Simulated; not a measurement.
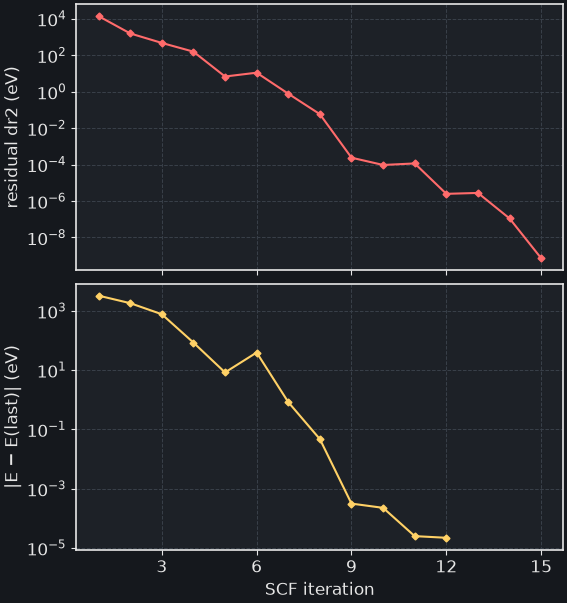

The plot shows the SCF iterations of a calculation: density residual dr2, distance of the Harris–Foulkes energy from its last value. Energy differences below 3 × 10⁻⁶ eV aren't drawn. The starting density is a sum of atomic densities corrected by a trained network.

YbBPd$_{3}$ (5 atoms in the cell), run with an electronic-structure code.

```
crystal:
  lattice:
    - [2.16327442, 0.0, 0.0]
    - [0.0, 2.16327442, 0.0]
    - [0.0, 0.0, 2.16327442]
  atoms:
    - { symbol: Yb, position: [0.0, 0.0, 0.0] }
    - { symbol: Pd, position: [0.0, 0.5, 0.5] }
    - { symbol: Pd, position: [0.5, 0.0, 0.5] }
    - { symbol: Pd, position: [0.5, 0.5, 0.0] }
    - { symbol: B, position: [0.5, 0.5, 0.5] }
basis:
  ecutwfc: 420
  ecutrho_ratio: 4
kpoints:
  mp_grid: { grid: [8, 8, 8] }
hamiltonian:
  xc: pbesol
scf:
  occupations: { method: gaussian, width: 0.05 }
  max_iter: 50
output:
  forces: true
  stress: true
```

Run as:
```bash
dft run input.yaml --threads 4 --pin off --max-ram 8192MiB --backend cpu --events-out ev --progress --plain --runs-dir out
```

Q: Did the calculation converge?

A: The run converged; it took 15 iterations. The residual falls almost steadily, with no more than small rises or pauses.

Q: Is anything amiss with this input?

A: The input holds a fault (a lattice far too small). The SCF closed all the same, which doesn't make the results meaningful for the real system.

A run of the calculation behind this (5 atoms in its input) needed 5 s on 4 threads of Arm Neoverse N1, with a peak memory of 0.37 GiB. The host was shared, and the program was a development build.
